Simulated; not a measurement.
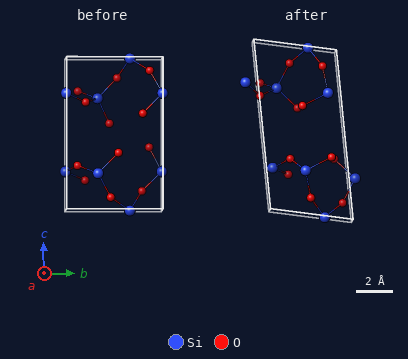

The structure of solid Si₅O₁₂ (a generated structure, set up in P1) (coarse preliminary run) before (left) and after (right) a relaxation, at one scale.

The picture is a ball-and-stick view of the cell of the calculation, seen from a free direction.

Case: 1 of 6 Si atoms taken out at random.

Level of theory: DFT PBE, scalar-relativistic, plane waves, PAW.

Input file:
```yaml
crystal:
  lattice:
    - [-2.510131513, 4.3476753142, 0.0]
    - [0.0, 0.0, 5.509585875]
    - [7.530394539, 4.3476753143, 0.0]
  atoms:
    - { symbol: Si, position: [0.2651054614, 0.0009897031, 0.2594188697] }
    - { symbol: Si, position: [0.7572058437, 0.0002035957, 0.7649430558] }
    - { symbol: Si, position: [0.4795425115, 0.6665827904, 0.9983327433] }
    - { symbol: Si, position: [0.7621764177, 0.3315891128, 0.2379002667] }
    - { symbol: Si, position: [0.2593498841, 0.3355445988, 0.7408390394] }
    - { symbol: O, position: [0.2898641145, 0.7945029808, 0.1314189022] }
    - { symbol: O, position: [0.7855087138, 0.7946780993, 0.6318710727] }
    - { symbol: O, position: [0.5539287823, 0.121272244, 0.292742472] }
    - { symbol: O, position: [0.0583200036, 0.1336515557, 0.7919343902] }
    - { symbol: O, position: [0.6663991806, 0.4643454587, 0.0822522826] }
    - { symbol: O, position: [0.1590165052, 0.4588332907, 0.5780516854] }
    - { symbol: O, position: [0.0423982378, 0.2085795518, 0.2066853457] }
    - { symbol: O, position: [0.54939655, 0.2057749661, 0.7106159045] }
    - { symbol: O, position: [0.7824280156, 0.5416614474, 0.3729186015] }
    - { symbol: O, position: [0.2952154708, 0.5355435982, 0.8739486557] }
    - { symbol: O, position: [0.1654720433, 0.871662858, 0.4215604001] }
    - { symbol: O, position: [0.6711655514, 0.8680356433, 0.9161751421] }
  symmetry: { detect: false }
basis:
  ecutwfc: 420
kpoints:
  mp_grid: { grid: [3, 3, 2], shift: [0.0, 0.0, 0.5] }
hamiltonian:
  xc: pbe
scf:
  occupations: { method: gaussian, width: 0.1 }
  lower_state_search: "off"
output:
  forces: true
  stress: true
  eigenvalues: true
relax:
  adjacent_minimum: "off"
  f_tol: 0.04
  max_steps: 50
  cell: { stress_tol: 0.3 }
```

Command:
```bash
dft run input.yaml --threads 4 --pin off --max-ram 9216MiB --backend cpu --events-out ev --progress --plain --runs-dir out
```

Question: Summarise the run.

Answer: The largest moves relative to the cell, 1.38 Å, are those of O7 and O14. O14 goes roughly along [1 3 0]. Largest moves by element: O 1.38 Å, Si 0.70 Å. Cell: a 5.020 → 4.993 Å (−0.5 %), b 5.510 → 4.756 Å (−13.7 %), c 8.695 → 9.735 Å (+12.0 %), α 90.0° → 102.9°. Volume −6.3 %. Near-neighbour distances that change, for instance: O14–O16 2.680 → 1.513 Å, Si2–O9 1.697 → 1.576 Å, Si2–O7 1.625 → 1.720 Å, Si1–O12 1.664 → 1.577 Å. New near contacts form, among them: O14–O16 (2.68 → 1.51 Å), O7–O11 (2.68 → 1.51 Å). Bond angles that change, for instance: Si2–O9–Si5 147.4° → 164.5°, Si1–O12–Si4 147.5° → 164.5°, O8–Si1–O16 107.1° → 117.1°. The space group (tolerance 0.01 Å) goes from P1 (No. 1) to P2 (No. 3). The energy falls by 4.151 eV per cell of the calculation in 18 accepted moves (22 points after the start). The largest force component goes from 2.9 to 0.013 eV/Å. The pressure goes from 2.56 to 0.04 GPa. The line search rejected the trial step at point 6 of the run, counted from 0. The SCF was repeated 3 times at an unchanged geometry on a basis and grid sized afresh for the cell, which shifted the energy by 82.4 meV per cell of the calculation at most.

Run time: the PBE cell relaxation behind this (17 atoms in its input) took 55 s of wall time on 4 threads of Intel Xeon 6975P-C (Granite Rapids), with a peak memory of 0.68 GiB. The host was shared, and the program was a development build.
